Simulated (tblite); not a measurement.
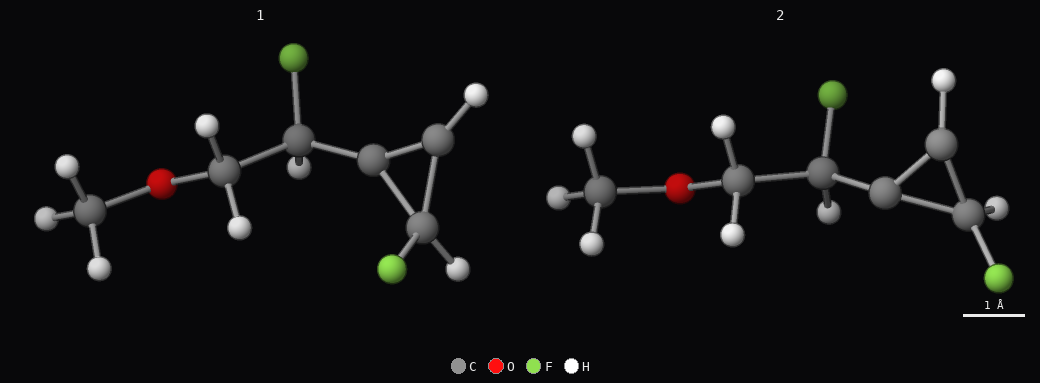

Two geometries of C6H8F2O, drawn at one scale. One is the start of a relaxation, the other its converged end. A ball-and-stick model, seen face on.

The calculation used tblite, GFN2-xTB geometry optimisation, gas phase. 

Which geometry has the lower energy?

Structure 1 is the relaxed one. The atom that moves furthest after the best rigid fit is an F atom (1.53 Å). By element the largest moves are F 1.53 Å, H 1.18 Å, C 0.81 Å, O 0.08 Å. Some distances before and after: C–C 1.438 → 1.482 Å, C–O 1.430 → 1.404 Å, C–C 1.335 → 1.310 Å, C–H 1.083 → 1.061 Å. Among the angles between lasting bonds that change: C–C–H 121.9° → 150.3°, C–C–C 128.3° → 152.3°, C–C–C 129.6° → 143.8°. The energy falls by 1.463 eV in 110 geometry steps. The run took 1.1 s on 1 thread of Arm Neoverse N1, with other jobs on the host.
